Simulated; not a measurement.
# MgO: infrared lines

A single layer of MgO with a square cell, 2.2 Å from its lowest to its highest nuclei, a = 2.877 Å in the plane. Zone-centre modes computed with PBEsol by linear response. Each line is drawn with a width of 12 cm⁻¹, chosen for the plot; the lines are those of transverse modes.

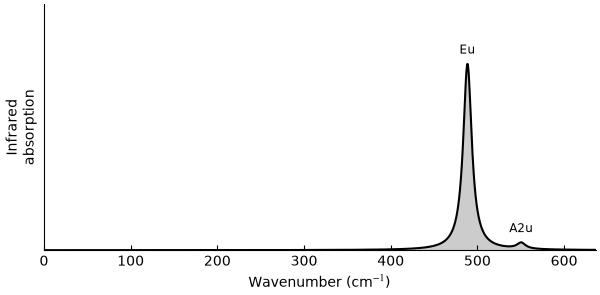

Of the 12 modes at the zone centre three are acoustic. The other 9 lie at six frequencies. In the infrared spectrum the Eu mode at 488.5 cm⁻¹ stands out. Away from the zone centre this structure has imaginary frequencies with PBEsol, so it isn't stable at this level.

| frequency (cm⁻¹) | modes | symmetry | infrared (strongest = 100) |
| --- | --- | --- | --- |
| 215.3 | 2 | Eg | 0 |
| 288.3 | 1 | A1g | 0 |
| 471.4 | 1 | A1g | 0 |
| 488.5 | 2 | Eu | 100 |
| 504.7 | 2 | Eg | 0 |
| 550.5 | 1 | A2u | 3.3 |

The run (DFPT phonons, PBEsol, MgO, 4 atoms, k-mesh 8×8×1, cutoff 420 eV) took 22 s on 8 threads of Arm Neoverse V2, shared host.
